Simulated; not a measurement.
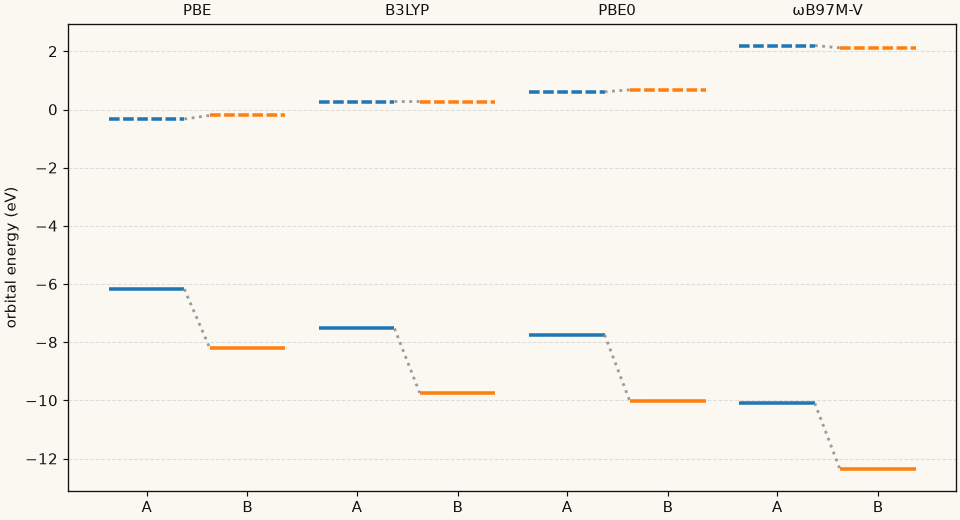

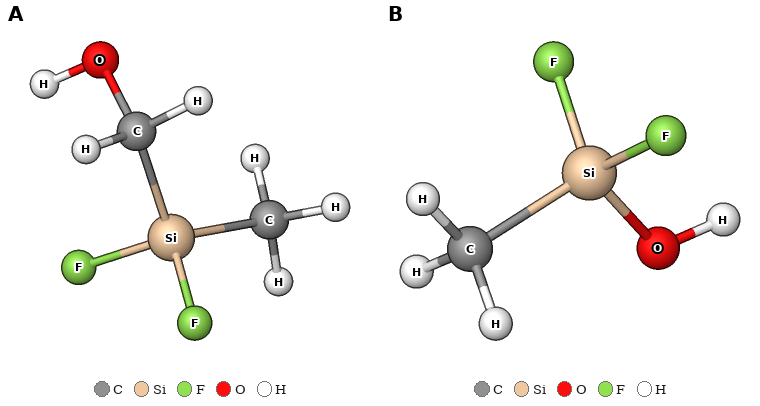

One change: A, C₂H₆F₂OSi (SMILES C[Si](F)(F)CO), becomes B, CH₄F₂OSi (SMILES C[Si](O)(F)F). CH₃O (bound through C) on Si is replaced by OH. HOMO (solid) and LUMO (dashed) computed in def2-TZVPP at PBE0-D4/def2-TZVP geometries, both minima by their frequencies, gas phase. Empty levels above zero depend strongly on the basis.

**What does the change do to HOMO and LUMO?**

PBE: the HOMO falls by 2.01 eV, the LUMO rises by 0.12 eV, and the separation goes from 5.84 to 7.98 eV. B3LYP: the HOMO falls by 2.21 eV, the LUMO hardly moves, and the separation goes from 7.80 to 10.01 eV. PBE0: the HOMO falls by 2.28 eV, the LUMO rises by 0.07 eV, and the separation goes from 8.35 to 10.70 eV. ωB97M-V: the HOMO falls by 2.27 eV, the LUMO falls by 0.08 eV, and the separation goes from 12.30 to 14.49 eV.

**Do the functionals agree on the effect?**

Not on every direction; the HOMO shift lies between −2.28 and −2.01 eV and the LUMO shift between −0.08 and 0.12 eV, while the separations themselves differ by up to 6.5 eV between functionals.

Note: one conformer of each flexible molecule.
